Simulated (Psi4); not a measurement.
# Single-point calculation of PF₃

- system: PF₃, SMILES FP(F)F
- method: PBE/aug-cc-pVDZ, RKS (Psi4 1.11)

The geometry comes from this level: PBE0-D4/def2-TZVP.

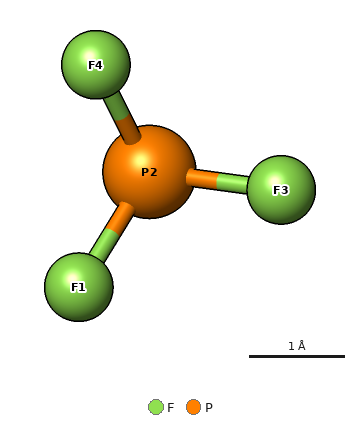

**Figure 1.** The structure (ball-and-stick view, seen at a tilt; atoms are numbered from 1 in the order of the input). Bond lengths as drawn: F–P 1.57 Å.

### Input (f3p.in)
```
memory 1.6 GB

molecule {
  F      0.834400    -0.663200     0.874500
  P     -0.297500     0.314600     0.392300
  F     -1.061900    -0.696500    -0.536900
  F      0.525000     1.045200    -0.730000
  units angstrom
  symmetry c1
}

set globals {
  puream true
  scf_type cd
  dft_radial_points 99
  dft_spherical_points 590
  cholesky_tolerance 1e-05
}

E, wfn = energy("pbe/aug-cc-pVDZ", return_wfn=True)
```

Hardware: 1 thread of Intel Xeon (Granite Rapids), 12 GiB of memory available, shared host.

Launch command:
```bash
psi4 f3p.in f3p.out -n 1
```

### The program's output
```
Psi4 1.11 release

   => Loading Basis Set <=

    Name: AUG-CC-PVDZ
    Role: ORBITAL
    Keyword: BASIS

         ---------------------------------------------------------
                                   SCF
                              RKS Reference
                        1 Threads,   1525 MiB Core
         ---------------------------------------------------------

  ==> Geometry <==

    Molecular point group: c1
    Full point group: C1

    Geometry (in Angstrom), charge = 0, multiplicity = 1:

       Center              X                  Y                   Z               Mass
    ------------   -----------------  -----------------  -----------------  -----------------
         F            0.874899157753    -0.706048605211     0.821117161124    18.998403162730
         P           -0.257000842247     0.271751394789     0.338917161124    30.973761998420
         F           -1.021400842247    -0.739348605211    -0.590282838876    18.998403162730
         F            0.565499157753     1.002351394789    -0.783382838876    18.998403162730

  Running in c1 symmetry.

  Rotational constants: A =      0.25828  B =      0.25827  C =      0.15876 [cm^-1]
  Rotational constants: A =   7743.11269  B =   7742.64727  C =   4759.56530 [MHz]
  Nuclear repulsion =  190.762092500676346

  Charge       = 0
  Multiplicity = 1
  Electrons    = 42
  Nalpha       = 21
  Nbeta        = 21

  ==> Algorithm <==

  SCF Algorithm Type is CD.
  DIIS enabled.
  MOM disabled.
  Fractional occupation disabled.
  Guess Type is SAD.
  Energy threshold   = 1.00e-06
  Density threshold  = 1.00e-06
  Integral threshold = 1.00e-12

  ==> Primary Basis <==

  Basis Set: AUG-CC-PVDZ
    Blend: AUG-CC-PVDZ
    Number of shells: 38
    Number of basis functions: 96
    Number of Cartesian functions: 104
    Spherical Harmonics?: true
    Max angular momentum: 2

  ==> DFT Potential <==

   => LibXC <=

    Version 7.1.2

   => Composite Functional: PBE <=

    PBE GGA Exchange-Correlation Functional

    Deriv               =              1
    GGA                 =           TRUE
    Meta                =          FALSE

    Exchange Hybrid     =          FALSE
    MP2 Hybrid          =          FALSE

   => Exchange Functionals <=

    1.0000     XC_GGA_X_PBE

   => Correlation Functionals <=

    1.0000     XC_GGA_C_PBE

   => LibXC Density Thresholds  <==

    XC_GGA_C_PBE:  1.00E-12
    XC_GGA_X_PBE:  1.00E-15

   => Molecular Quadrature <=

    Radial Scheme          =       TREUTLER
    Pruning Scheme         =           NONE
    Nuclear Scheme         =       TREUTLER

    Blocking Scheme        =         OCTREE
    BS radius alpha        =              1
    Pruning alpha          =              1
    Radial Points          =             99
    Spherical Points       =            590
    Total Points           =         228485
    Total Blocks           =           1723
    Max Points             =            256
    Max Functions          =             96
    Weights Tolerance      =       1.00E-15

  ==> Integral Setup <==

  ==> CDJK: Cholesky-decomposed J/K Matrices <==

    J tasked:                     Yes
    K tasked:                      No
    wK tasked:                     No
    Integrals threads:              1
    Memory [MiB]:                 571
    Algorithm:                   Core
    Integral Cache:              NONE
    Schwarz Cutoff:             1E-12
    Cholesky tolerance:      1.00E-05
    No. Cholesky vectors:         552

  Cached 100.0% of DFT collocation blocks in 0.560 [GiB].

  Minimum eigenvalue in the overlap matrix is 2.4435577820E-03.
  Reciprocal condition number of the overlap matrix is 4.1092429632E-04.
    Using symmetric orthogonalization.

  ==> Pre-Iterations <==

  SCF Guess: Superposition of Atomic Densities via on-the-fly atomic UHF (no occupation information).

   -------------------------
    Irrep   Nso     Nmo
   -------------------------
     A         96      96
   -------------------------
    Total      96      96
   -------------------------

  ==> Iterations <==

                        Total Energy        Delta E     RMS |[F,P]|

   @RKS iter SAD:  -640.42623037659553   -6.40426e+02   0.00000e+00
   @RKS iter   1:  -640.46372233618001   -3.74920e-02   6.06747e-03 DIIS/ADIIS
   @RKS iter   2:  -640.14033538111198    3.23387e-01   1.20371e-02 DIIS/ADIIS
   @RKS iter   3:  -640.56861339083673   -4.28278e-01   5.99234e-04 DIIS/ADIIS
   @RKS iter   4:  -640.57035819875068   -1.74481e-03   1.30459e-04 DIIS/ADIIS
   @RKS iter   5:  -640.57042633049184   -6.81317e-05   2.77588e-05 DIIS
   @RKS iter   6:  -640.57042949979348   -3.16930e-06   4.24557e-06 DIIS
   @RKS iter   7:  -640.57042954402903   -4.42355e-08   1.62642e-06 DIIS
   @RKS iter   8:  -640.57042955081420   -6.78517e-09   6.85753e-07 DIIS
  Energy and wave function converged.

  ==> Post-Iterations <==

   Electrons on quadrature grid:
      Ntotal   =   41.9999982934 ; deviation = -1.707e-06

    Orbital Energies [Eh]
    ---------------------

    Doubly Occupied:

       1A    -76.500062     2A    -24.327375     3A    -24.327369
       4A    -24.327355     5A     -6.468262     6A     -4.688248
       7A     -4.688247     8A     -4.679869     9A     -1.192630
      10A     -1.139684    11A     -1.139663    12A     -0.621868
      13A     -0.512631    14A     -0.512624    15A     -0.474697
      16A     -0.434810    17A     -0.434802    18A     -0.396592
      19A     -0.396582    20A     -0.383314    21A     -0.289605

    Virtual:

      22A     -0.047948    23A     -0.047944    24A      0.007934
      25A      0.018023    26A      0.051102    27A      0.051106
      28A      0.105519    29A      0.134896    30A      0.134897
      31A      0.154311    32A      0.154313    33A      0.159314
      34A      0.203066    35A      0.233914    36A      0.233921
      37A      0.237685    38A      0.253844    39A      0.262805
      40A      0.262810    41A      0.293264    42A      0.335454
      43A      0.335460    44A      0.371937    45A      0.371961
      46A      0.525949    47A      0.640289    48A      0.640291
      49A      0.666926    50A      0.666931    51A      0.674615
      52A      0.800320    53A      0.818323    54A      0.818355
      55A      0.956566    56A      1.032198    57A      1.032215
      58A      1.061412    59A      1.124584    60A      1.124595
      61A      1.245365    62A      1.245370    63A      1.254496
      64A      1.260506    65A      1.262939    66A      1.262944
      67A      1.361435    68A      1.361438    69A      1.398938
      70A      1.437558    71A      1.437579    72A      1.468216
      73A      1.591451    74A      1.591458    75A      1.646308
      76A      1.778369    77A      1.778370    78A      1.904608
      79A      2.780179    80A      2.780244    81A      2.785038
      82A      4.205706    83A      4.222079    84A      4.222086
      85A      4.287297    86A      4.322929    87A      4.322935
      88A      4.343986    89A      4.362378    90A      4.362395
      91A      4.421651    92A      4.421662    93A      4.472277
      94A      4.560787    95A      4.576635    96A      4.576643

    Final Occupation by Irrep:
              A
    DOCC [    21 ]
    NA   [    21 ]
    NB   [    21 ]

  @RKS Final Energy:  -640.57042955081420

   => Energetics <=

    Nuclear Repulsion Energy =            190.7620925006763457
    One-Electron Energy =               -1268.2470830971792566
    Two-Electron Energy =                 491.1467224189684089
    DFT Exchange-Correlation Energy =     -54.2321613732796877
    Empirical Dispersion Energy =           0.0000000000000000
    VV10 Nonlocal Energy =                  0.0000000000000000
    Total Energy =                       -640.5704295508141968

Computation Completed

Properties will be evaluated at   0.000000,   0.000000,   0.000000 [a0]

Properties computed using the SCF density matrix

 Multipole Moments:

 ------------------------------------------------------------------------------------
     Multipole            Electronic (a.u.)      Nuclear  (a.u.)        Total (a.u.)
 ------------------------------------------------------------------------------------

 L = 1.  Multiply by 2.5417464519 to convert [e a0] to [Debye]
 Dipole X            :         -0.0227148           -0.1588038           -0.1815186
 Dipole Y            :          0.0241751            0.1679184            0.1920935
 Dipole Z            :          0.0301646            0.2094209            0.2395855
 Magnitude           :                                                    0.3567213

 ------------------------------------------------------------------------------------

	total time  =          7 seconds =       0.12 minutes

    Psi4 run time: 0:00:07.68
```

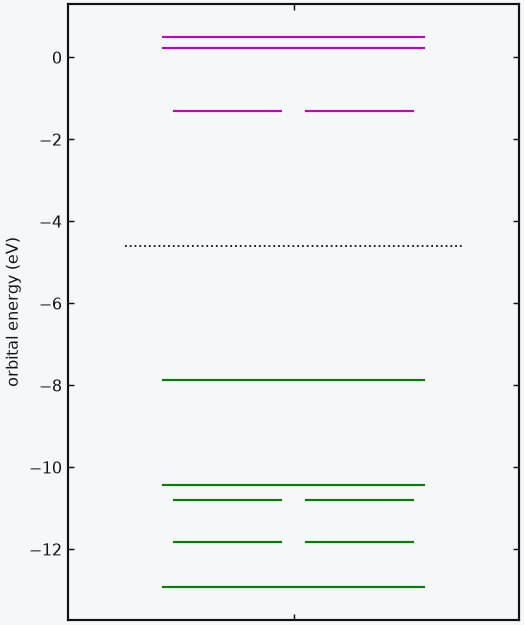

**Figure 2.** Orbital energies near the frontier; the dotted line parts filled from empty levels, and levels within 0.02 eV of each other stand side by side. Highest filled −7.88 eV, lowest empty −1.30 eV, 6.58 eV apart.

### Results in brief

| quantity | value |
| --- | --- |
| outcome | converged |
| total energy | −640.570430 hartree |
| basis functions | 96 |
| HOMO | −7.88 eV |
| LUMO | −1.30 eV |
| dipole moment | 0.91 D |
| wall time | 8.7 s |
| peak memory | 0.94 GiB |
